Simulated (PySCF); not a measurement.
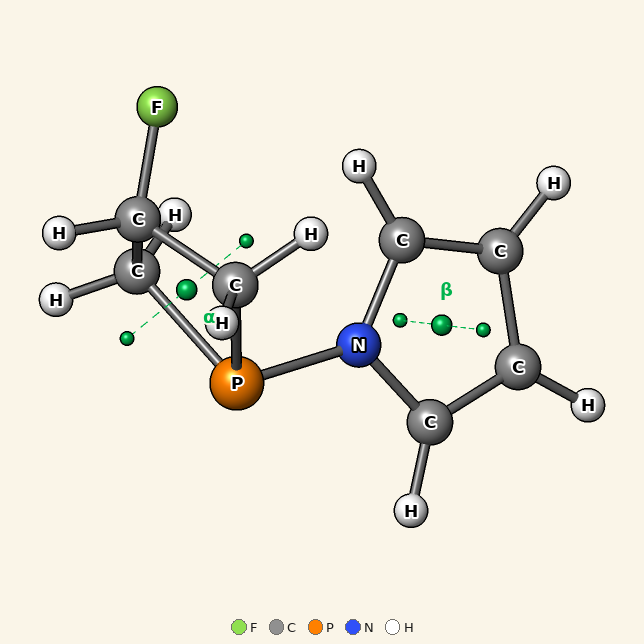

The small points mark where nucleus-independent chemical shifts (NICS) were computed: at the centre of each lettered ring and 1 Å above and below it. Computed geometry: PBE0-D3(BJ)/def2-SVP optimisation. No frequency run is at hand to confirm it as a minimum. Level of theory: GIAO PBE0/pcSseg-1 NMR shielding, non-relativistic, IEF-PCM acetonitrile (PySCF 2.14.0).

Give NICS(0), NICS(1) and the out-of-plane component NICS(1)zz for each ring (means of the two sides).

| ring | members | NICS(0) | NICS(1) | NICS(1)zz |
| --- | --- | --- | --- | --- |
| α | C3P | 1.1 | −0.6 | 2.6 |
| β | C4N | −12.4 | −10.8 | −27.9 |

Values in ppm.

**What do the values say about the ring currents?**

Ring β: diatropic, as in an aromatic ring. NICS is one index among several.

The PBE0/pcSseg-1 NMR shielding run behind this (19 atoms in its input) took 43 s (wall time) on one thread of Arm Neoverse V2, with a peak memory of 1.1 GiB. The host was shared with other jobs, which can slow a run.
